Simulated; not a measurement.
```sh
dft run in.yaml --threads 2 --pin off --events-out ev --progress --plain --max-ram 4352MiB
```

```yaml
crystal:
  periodic: [false, false, false]
  atoms:
    - {symbol: F, position_ang: [-1.197229, -1.384525, -1.636482]}
    - {symbol: Al, position_ang: [-0.551696, -0.777864, -0.242712]}
    - {symbol: B, position_ang: [1.183683, 0.476247, -0.472659]}
    - {symbol: F, position_ang: [2.413413, -0.012107, -0.475817]}
    - {symbol: F, position_ang: [1.093264, 1.789049, -0.611460]}
    - {symbol: H, position_ang: [-1.264236, -1.173153, 1.109421]}
basis:
  gaussian: {orbitals: def2-TZVPP}
hamiltonian: {xc: {name: B3LYP}, dispersion: d4}
```

Work out the structure from the coordinates.

The molecule is AlBF3H. Coordination: 1 Al trigonal planar; 1 B trigonal planar.

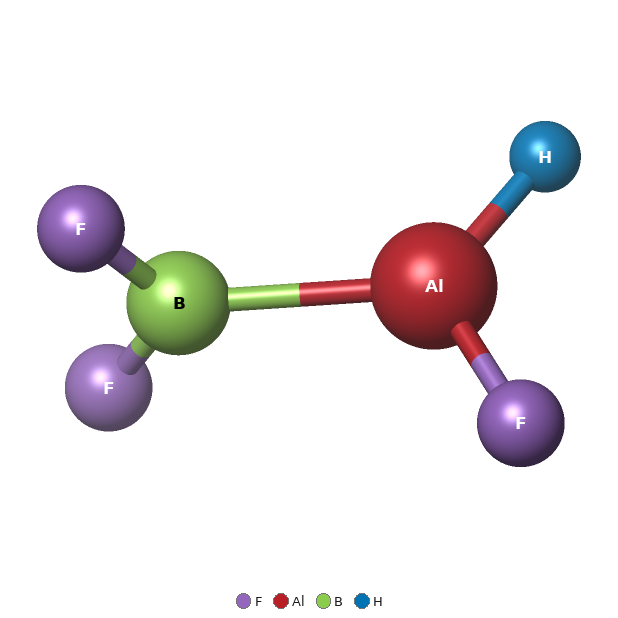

Timing: the B3LYP-D4/def2-TZVPP run behind this (6 atoms in its input) took 2.1 s (wall time) on 2 threads of Arm Neoverse V2. The host was shared, and the program was a development build.
